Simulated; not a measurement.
Run report: Si2H4F, geometry relaxation

System: Si2H4F, multiplicity 2.
Method: r2SCAN/def2-SVP, UKS.

Figures and captions count atoms from 1; the log counts them from 0 in places.

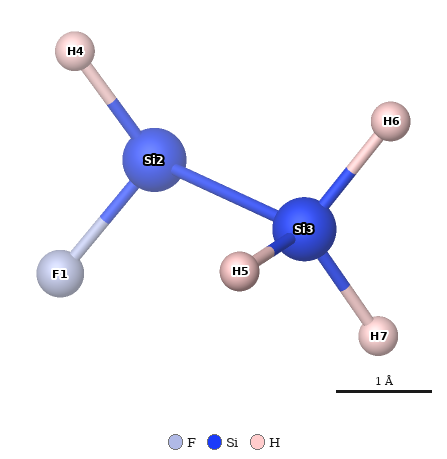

*The starting structure (ball-and-stick view, seen at a tilt; atoms are numbered from 1 in the order of the input).*

Bond lengths as drawn: F–Si 1.60 Å, H–Si 1.48 to 1.49 Å and Si–Si 2.34 Å.

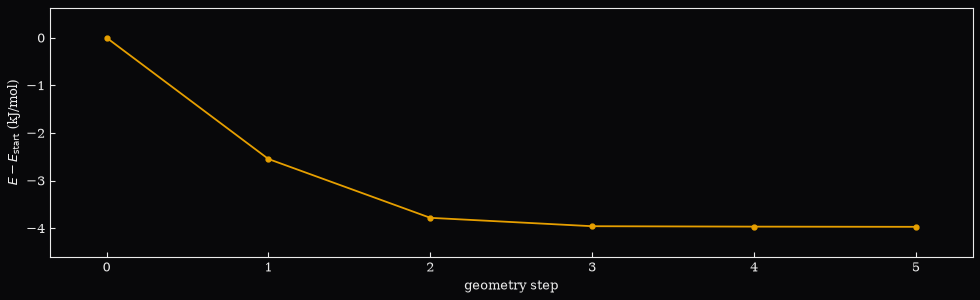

*Progress of the relaxation, step by step (the first geometry is step 0 here and step 1 in the log).*

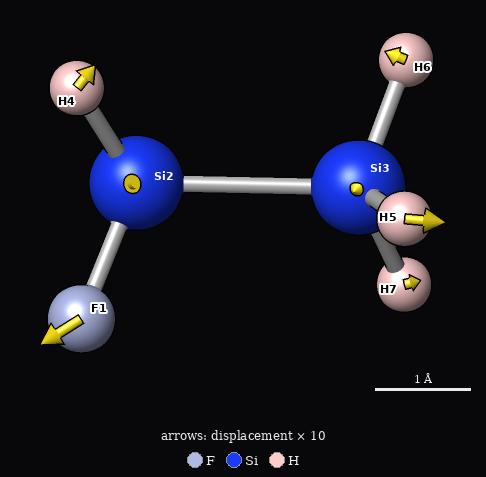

*The starting structure with the displacements as yellow arrows, magnified 10 times (ball-and-stick view, seen at a tilt). The two geometries are laid on each other by the best rigid fit.*

The energy falls by 3.97 kJ/mol in 5 geometry steps. The largest force component goes from 1.1 to 0.0067 eV/Å. The largest move after the best rigid fit is that of F1, 0.053 Å. By element the largest moves are F 0.053 Å, H 0.046 Å, Si 0.024 Å. Among the contacts that change: F1–Si2 1.597 → 1.639 Å, Si2–H4 1.481 → 1.500 Å, Si3–H5 1.487 → 1.497 Å, Si3–H7 1.485 → 1.493 Å. Among the angles that change: Si2–Si3–H5 110.0° → 112.8°, Si3–Si2–H4 115.4° → 113.2°. (Atoms are counted from 1 in the order of the input.)

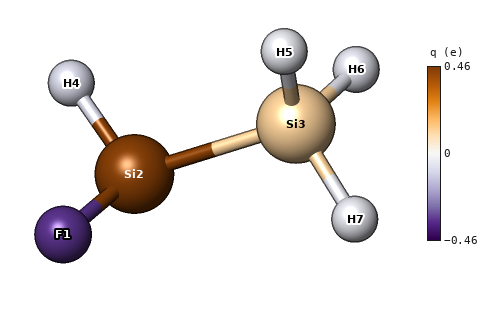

*Mulliken charges, as the colour of each atom (ball-and-stick view, seen at a tilt; atoms are numbered from 1 in the order of the input).*

By element: F −0.35, Si +0.12 to +0.44 and H −0.08 to −0.04 e.

The input that produced these results follows, with the program's output.

## Input file
```yaml
crystal:
  periodic: [false, false, false]
  atoms:
    - {symbol: F, position_ang: [-1.329000, 1.796800, 0.161200]}
    - {symbol: Si, position_ang: [-0.382900, 0.812800, -0.667700]}
    - {symbol: Si, position_ang: [0.539000, -0.793000, 0.761300]}
    - {symbol: H, position_ang: [0.596600, 1.655400, -1.392300]}
    - {symbol: H, position_ang: [1.355700, -0.131100, 1.812300]}
    - {symbol: H, position_ang: [1.403500, -1.693800, -0.044400]}
    - {symbol: H, position_ang: [-0.556600, -1.574100, 1.389600]}
basis:
  gaussian: {orbitals: def2-SVP}
magnetization: {spin_polarized: true, initial_magnetization: 1}
hamiltonian: {xc: r2scan}
relax: {}
```

Launched with:
```bash
dft run input.yaml --threads 1 --pin off --max-ram 3480MiB --events-out events.jsonl --progress --plain --runs-dir runs
```

## What the program printed
```
The last accepted step is kept in runs//last_step.txt (removed where the run ends without a failure and the disk answers)
Functional definition: r2SCAN
  name "r2SCAN"
  parameter k0 = 0.174
  parameter k1 = 0.065
  parameter a1 = 4.9479
  exchange = r2scan_x(k0 = k0, k1 = k1, a1 = a1)
  correlation = r2scan_c
772 factors; their error is unknown
mean field evaluation 1: about -18525.7015 eV, gradient 2.1e1 eV
mean field evaluation 2: about -18522.4381 eV, gradient 3.9e1 eV
mean field evaluation 4: about -18527.2855 eV, gradient 1.0e0 eV
mean field evaluation 8: about -18527.2217 eV, gradient 8.3e-2 eV
mean field evaluation 16: about -18527.2217 eV, gradient 5.9e-5 eV
mean field -18527.22173585 eV, -680.8628405905 hartree, gradient 5.9e-5 eV, S^2 0.753886; 0 other end points of the search recorded, 0 dependent functions left out
the calculation of the forces begins
reference -18527.22174651 eV, -680.8628409822 hartree; 21, 20 occupied and 49, 50 virtual orbitals, 772 factors
relax step   1: F+E_penalty+E_count = -18527.22173585 eV  Δ(F+E_penalty+E_count) = +0.000e0 eV  max|allowed force component| = 1.050e0 eV/Å  Δτ_max = 0.0000 Å  (28 SCF iters, accepted)
these checks for a lower state are left out or cut short: starts, cluster_reference, orbital_swaps, neighbouring_geometries, increment
772 factors; their error is unknown
mean field -18527.24812868 eV, -680.8638105090 hartree, gradient 2.2e-5 eV, S^2 0.753804; 0 other end points of the search recorded, 0 dependent functions left out
the calculation of the forces begins
reference -18527.24813935 eV, -680.8638109013 hartree; 21, 20 occupied and 49, 50 virtual orbitals, 772 factors
relax step   2: F+E_penalty+E_count = -18527.24812868 eV  Δ(F+E_penalty+E_count) = -2.639e-2 eV  max|allowed force component| = 5.350e-1 eV/Å  Δτ_max = 0.0499 Å  (32 SCF iters, accepted)
these checks for a lower state are left out or cut short: starts, cluster_reference, orbital_swaps, neighbouring_geometries, increment
772 factors; their error is unknown
mean field -18527.26093142 eV, -680.8642810010 hartree, gradient 2.5e-5 eV, S^2 0.753902; 0 other end points of the search recorded, 0 dependent functions left out
the calculation of the forces begins
reference -18527.26094211 eV, -680.8642813939 hartree; 21, 20 occupied and 49, 50 virtual orbitals, 772 factors
relax step   3: F+E_penalty+E_count = -18527.26093142 eV  Δ(F+E_penalty+E_count) = -1.280e-2 eV  max|allowed force component| = 1.120e-1 eV/Å  Δτ_max = 0.0634 Å  (32 SCF iters, accepted)
these checks for a lower state are left out or cut short: starts, cluster_reference, orbital_swaps, neighbouring_geometries, increment
772 factors; their error is unknown
mean field evaluation 32: about -18527.3350 eV, gradient 5.5e-3 eV
mean field -18527.26275653 eV, -680.8643480726 hartree, gradient 1.7e-5 eV, S^2 0.753871; 0 other end points of the search recorded, 0 dependent functions left out
the calculation of the forces begins
reference -18527.26276719 eV, -680.8643484646 hartree; 21, 20 occupied and 49, 50 virtual orbitals, 772 factors
relax step   4: F+E_penalty+E_count = -18527.26275653 eV  Δ(F+E_penalty+E_count) = -1.825e-3 eV  max|allowed force component| = 2.077e-2 eV/Å  Δτ_max = 0.0296 Å  (33 SCF iters, accepted)
these checks for a lower state are left out or cut short: starts, cluster_reference, orbital_swaps, neighbouring_geometries, increment
772 factors; their error is unknown
mean field -18527.26284775 eV, -680.8643514249 hartree, gradient 1.5e-5 eV, S^2 0.753873; 0 other end points of the search recorded, 0 dependent functions left out
the calculation of the forces begins
reference -18527.26285841 eV, -680.8643518168 hartree; 21, 20 occupied and 49, 50 virtual orbitals, 772 factors
relax step   5: F+E_penalty+E_count = -18527.26284775 eV  Δ(F+E_penalty+E_count) = -9.122e-5 eV  max|allowed force component| = 1.003e-2 eV/Å  Δτ_max = 0.0027 Å  (26 SCF iters, accepted)
these checks for a lower state are left out or cut short: starts, cluster_reference, orbital_swaps, neighbouring_geometries, increment
772 factors; their error is unknown
mean field -18527.26289165 eV, -680.8643530385 hartree, gradient 2.5e-5 eV, S^2 0.753873; 0 other end points of the search recorded, 0 dependent functions left out
the calculation of the forces begins
reference -18527.26290232 eV, -680.8643534303 hartree; 21, 20 occupied and 49, 50 virtual orbitals, 772 factors
relax step   6: F+E_penalty+E_count = -18527.26289165 eV  Δ(F+E_penalty+E_count) = -4.391e-5 eV  max|allowed force component| = 6.741e-3 eV/Å  Δτ_max = 0.0034 Å  (26 SCF iters, accepted)
772 factors; their error is unknown
mean field evaluation 64: about -18527.2629 eV, gradient 8.3e-4 eV
mean field -18527.26289165 eV, -680.8643530385 hartree, gradient 2.5e-5 eV, S^2 0.753873; 1 other end points of the search recorded, 0 dependent functions left out
the calculation of the forces begins
reference -18527.26290232 eV, -680.8643534303 hartree; 21, 20 occupied and 49, 50 virtual orbitals, 772 factors
Total energy: -18527.26290232 eV, -680.8643534303 hartree
Atom 0 at    -1.365799     1.835109     0.154874 Å, force     0.004027    -0.003546    -0.003511 eV/Å
Atom 1 at    -0.402279     0.806237    -0.680542 Å, force    -0.006741     0.006710     0.002997 eV/Å
Atom 2 at     0.541088    -0.780305     0.766204 Å, force    -0.001529    -0.000612     0.002013 eV/Å
Atom 3 at     0.621841     1.634963    -1.398579 Å, force     0.002721    -0.001082    -0.001992 eV/Å
Atom 4 at     1.373808    -0.158942     1.843845 Å, force    -0.000123    -0.000013     0.000753 eV/Å
Atom 5 at     1.402651    -1.677312    -0.063674 Å, force     0.000140     0.001581    -0.001291 eV/Å
Atom 6 at    -0.545008    -1.586750     1.397871 Å, force     0.001504    -0.003038     0.001031 eV/Å
Dipole moment:     0.163610    -0.184382    -0.102311 e Å
```

## Trajectory as extended XYZ (Å, eV, eV/Å), 6 frames, from step=1 to step=6
```
7
Properties=species:S:1:pos:R:3:forces:R:3 step=1 energy=-18527.22174
F    -1.3290    1.7968    0.1612   -0.8801   0.9044   0.7846
Si   -0.3829    0.8128   -0.6677    0.4949  -1.0505  -0.7207
Si    0.5390   -0.7930    0.7613   -0.0145   0.1835  -0.1227
H     0.5966    1.6554   -1.3923    0.2868   0.1446  -0.1370
H     1.3557   -0.1311    1.8123    0.1138  -0.0018   0.1957
H     1.4035   -1.6938   -0.0444    0.0852  -0.1020  -0.0768
H    -0.5566   -1.5741    1.3896   -0.0861  -0.0783   0.0768
7
Properties=species:S:1:pos:R:3:forces:R:3 step=2 energy=-18527.24813
F    -1.3388    1.8149    0.1705   -0.4970   0.4978   0.3777
Si   -0.4232    0.8029   -0.6928    0.5350  -0.4634  -0.2556
Si    0.5457   -0.7689    0.7554   -0.0635  -0.0599   0.0136
H     0.6135    1.6265   -1.3905    0.0228   0.0542  -0.1068
H     1.3686   -0.1630    1.8484    0.0019   0.0636  -0.0198
H     1.4110   -1.6775   -0.0523    0.0222  -0.0300  -0.0432
H    -0.5505   -1.5620    1.3812   -0.0215  -0.0623   0.0341
7
Properties=species:S:1:pos:R:3:forces:R:3 step=3 energy=-18527.26093
F    -1.3844    1.8445    0.1378    0.0110   0.0006   0.0530
Si   -0.4027    0.8152   -0.6722    0.0563  -0.0499  -0.1120
Si    0.5474   -0.7835    0.7629   -0.0373   0.0269   0.0828
H     0.6209    1.6436   -1.3962   -0.0262  -0.0173   0.0357
H     1.3817   -0.1680    1.8445    0.0026  -0.0084  -0.0180
H     1.4036   -1.6941   -0.0585   -0.0125   0.0400  -0.0262
H    -0.5402   -1.5846    1.4016    0.0061   0.0081  -0.0153
7
Properties=species:S:1:pos:R:3:forces:R:3 step=4 energy=-18527.26276
F    -1.3668    1.8304    0.1571   -0.0030   0.0160  -0.0002
Si   -0.4012    0.8083   -0.6830    0.0171  -0.0208   0.0014
Si    0.5423   -0.7797    0.7647   -0.0112  -0.0012   0.0179
H     0.6215    1.6399   -1.4019   -0.0100  -0.0049   0.0111
H     1.3736   -0.1607    1.8458   -0.0014   0.0009  -0.0149
H     1.4021   -1.6813   -0.0618    0.0031   0.0045  -0.0032
H    -0.5451   -1.5839    1.3991    0.0053   0.0055  -0.0120
7
Properties=species:S:1:pos:R:3:forces:R:3 step=5 energy=-18527.26285
F    -1.3665    1.8320    0.1562    0.0004   0.0070  -0.0013
Si   -0.4013    0.8073   -0.6817    0.0028  -0.0086   0.0006
Si    0.5419   -0.7801    0.7653   -0.0065   0.0003   0.0100
H     0.6215    1.6379   -1.4001   -0.0019  -0.0017   0.0040
H     1.3738   -0.1596    1.8445   -0.0002  -0.0001  -0.0061
H     1.4024   -1.6799   -0.0625    0.0018   0.0027  -0.0024
H    -0.5455   -1.5846    1.3983    0.0036   0.0004  -0.0049
7
Properties=species:S:1:pos:R:3:forces:R:3 step=6 energy=-18527.26289
F    -1.3658    1.8351    0.1549    0.0040  -0.0035  -0.0035
Si   -0.4023    0.8062   -0.6805   -0.0067   0.0067   0.0030
Si    0.5411   -0.7803    0.7662   -0.0015  -0.0006   0.0020
H     0.6218    1.6350   -1.3986    0.0027  -0.0011  -0.0020
H     1.3738   -0.1589    1.8438   -0.0001   0.0000   0.0008
H     1.4027   -1.6773   -0.0637    0.0001   0.0016  -0.0013
H    -0.5450   -1.5868    1.3979    0.0015  -0.0030   0.0010
```

## Summary

| quantity | value |
| --- | --- |
| outcome | converged |
| total energy | −680.864353 hartree |
| basis functions | 70 |
| largest force | 0.010 eV/Å |
| ⟨S²⟩ | 0.754 |
| SCF solution under orbital rotations | stable |
| dipole moment | 1.28 D |
| hardware | 1 thread of Arm Neoverse V2, 24 GiB of memory available, shared host |
| wall time | 38 s |
| peak memory | 0.17 GiB |
